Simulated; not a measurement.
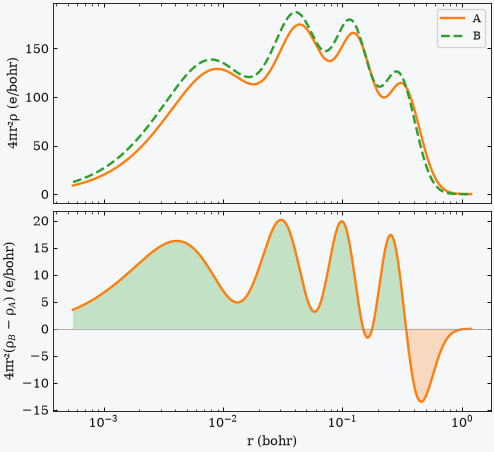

Two nuclei with the same 60 electrons, [Kr] 4d10 4f14, were computed: Am³⁵⁺; Th³⁰⁺. Computed with the in-house radial solver: scalar-relativistic Kohn-Sham, BLYP, spin-unpolarised, spherical densities, point nucleus.

The plot shows both radial densities and the radial density of run B less that of run A; on the logarithmic r axis, areas aren't charges.

Assign A and B and describe the change of the density.

Answer. A is Th³⁰⁺; B is Am³⁵⁺. B holds 3.4 electrons more than A where the difference is positive (most at r = 0.031 bohr) and 3.4 electrons fewer where it is negative (most at r = 0.46 bohr), with no net change. The larger nuclear charge draws every shell in.

Timing: of two timed runs behind this, the shorter took 0.16 s of wall time and the longer 0.17 s, on one thread (processor not recorded).
